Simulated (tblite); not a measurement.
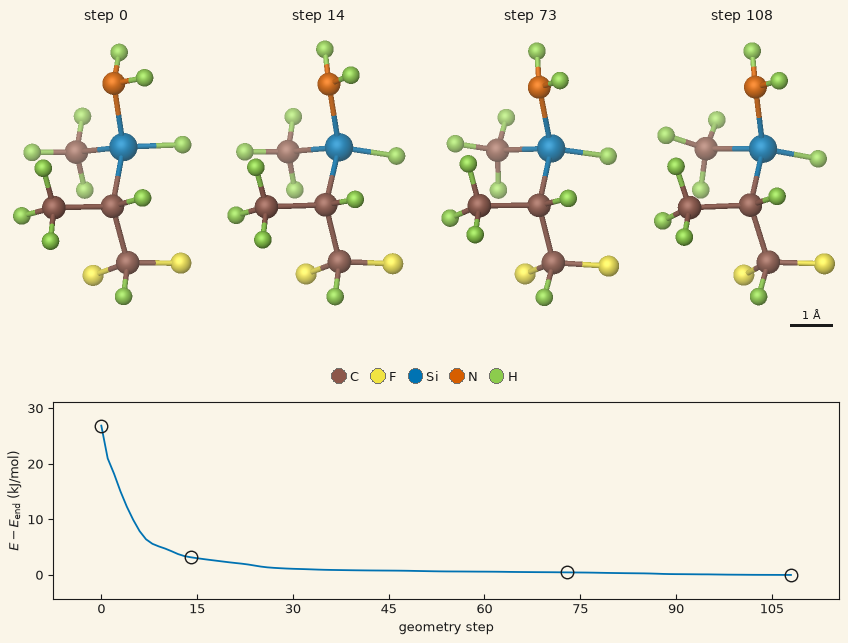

Frames of a relaxation of C$_{4}$H$_{11}$F$_{2}$NSi, marked on the history of the run. A ball-and-stick model, seen from a free direction.

Level of theory: tblite 0.8.0, GFN2-xTB geometry optimisation, gas phase. 

> Describe the path.

The energy falls by 26.9 kJ/mol in 108 geometry steps. The atom that moves furthest after the best rigid fit is an H atom (0.51 Å). Largest moves by element: H 0.51 Å, F 0.37 Å, C 0.18 Å, N 0.16 Å, Si 0.14 Å. Among the contacts that change: C–Si 1.854 → 1.894 Å, C–Si 1.895 → 1.922 Å, C–H 1.111 → 1.093 Å, H–N 1.022 → 1.008 Å. Among the angles between lasting bonds that change: N–Si–H 103.0° → 116.5°, Si–N–H 109.3° → 119.3°, Si–N–H 109.2° → 118.0°. The run took 5.8 s on 1 thread of Intel(R) Xeon(R) Processor @ 2.50GHz (shared host). From step 0 to 14: an H atom moves most (0.29 Å), energy −23.7 kJ/mol. From step 14 to 73: F and H atoms move most (0.21 Å), energy −2.72 kJ/mol. From step 73 to 108: an H atom moves most (0.27 Å), energy −0.46 kJ/mol.
